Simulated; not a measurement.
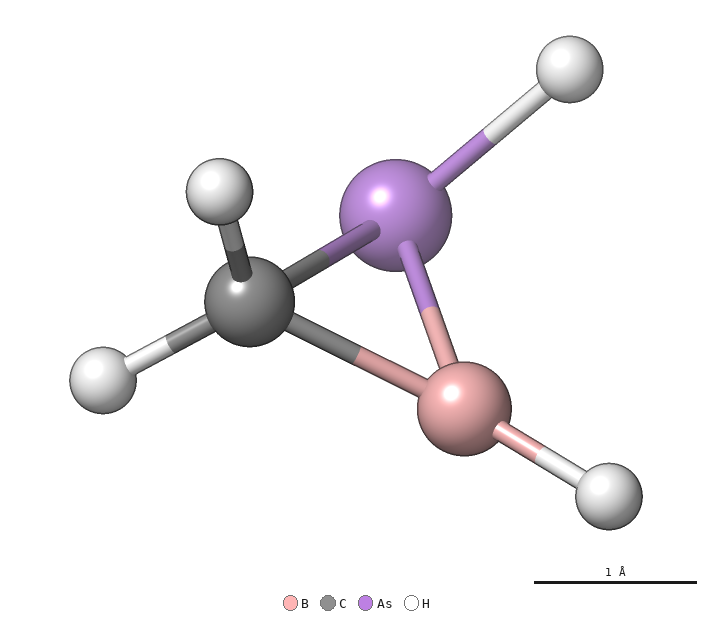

The picture shows the input geometry.

Input file:

```yaml
crystal:
  periodic: [false, false, false]
  atoms:
    - {symbol: B, position_ang: [-0.702424, -0.014547, -0.576446]}
    - {symbol: C, position_ang: [0.010841, 0.533951, 0.627475]}
    - {symbol: As, position_ang: [1.271581, -0.163491, -0.837018]}
    - {symbol: H, position_ang: [-1.739007, -0.452883, -0.947098]}
    - {symbol: H, position_ang: [-0.082096, 0.096021, 1.618138]}
    - {symbol: H, position_ang: [0.267229, 1.590466, 0.663902]}
    - {symbol: H, position_ang: [1.035077, -1.657516, -0.594652]}
basis:
  gaussian: {orbitals: "6-31G*"}
hamiltonian: {xc: {name: r2SCAN}}
correlation: {method: rpa}
md: {timestep: 1 fs, n_steps: 30, ensemble: nvt_nose_hoover, temperature: 1500, initial_velocities: maxwell_boltzmann, seed: 372}
```

It was started with:

```sh
dft run in.yaml --threads 2 --pin off --events-out ev --progress --plain --max-ram 4352MiB
```

Output:

```
Error: forces are implemented only for Hartree–Fock and Kohn–Sham states of molecules, for MP2, coupled cluster and FCI on these and for active spaces without a correction or with SC-NEVPT2: ask for no forces
```

The program refused the input.

Cost: the run behind this (7 atoms in its input) lasted 0.05 s of wall time on 2 threads of Intel Xeon 6975P-C. The host was shared, so the time is rough. The program was a development build.
